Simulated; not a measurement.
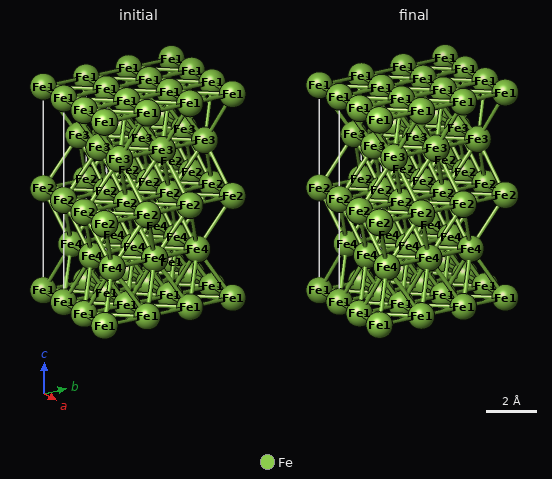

The structure of a crystal of Fe (built on the dhcp_194 type) (coarse preliminary run) before (left) and after (right) a relaxation, at one scale.

A ball-and-stick model of the cell of the calculation, repeated 3 × 3 × 1 with one cell outlined, seen slightly off an axis.

Case: dhcp type (P6_3/mmc, No. 194).

The calculation used DFT r2SCAN, scalar-relativistic, plane waves, PAW.

The input:
```yaml
crystal:
  lattice:
    - [2.6197627516, 0.0, 0.0]
    - [-1.3098813758, 2.2687810948, 0.0]
    - [0.0, 0.0, 8.4492519439]
  atoms:
    - { symbol: Fe, position: [0.0, 0.0, 0.0], spin: 3.27 }
    - { symbol: Fe, position: [0.0, 0.0, 0.5], spin: 3.27 }
    - { symbol: Fe, position: [0.3333333333, 0.6666666667, 0.75], spin: 3.26 }
    - { symbol: Fe, position: [0.6666666667, 0.3333333333, 0.25], spin: 3.26 }
basis:
  ecutwfc: 500
kpoints:
  mp_grid: { grid: [9, 9, 2] }
hamiltonian:
  xc: r2scan
scf:
  occupations: { method: gaussian, width: 0.1 }
  lower_state_search: "off"
output:
  forces: true
  stress: true
  eigenvalues: true
  populations: true
magnetization:
  spin_polarized: true
relax:
  adjacent_minimum: "off"
  f_tol: 0.04
  max_steps: 70
  cell: { stress_tol: 0.4 }
```

Summarise the run.

Answer. Over 3 accepted moves (4 points after the start) the energy falls by 9.1 meV per atom. All forces vanish by symmetry, so only the cell relaxes. The pressure goes from −4.96 to −0.01 GPa. At 1 point the geometry stayed and the basis and grid were re-selected for the new cell (energy shift of 0.4 meV per atom at most each time). No atom moves by more than 0.005 Å relative to the cell. The drawn cell changes as follows: a = b 2.620 → 2.574 Å (−1.8 %), c 8.449 → 8.511 Å (+0.7 %); the volume changes by −2.8 %. Among the contacts that change: Fe1–Fe1 2.620 → 2.574 Å. The space group stays P6_3/mmc (No. 194). The run took about 40 core-seconds on a shared host.

Limits of the set-up: the k-point mesh is coarse for a cell with partly filled bands.
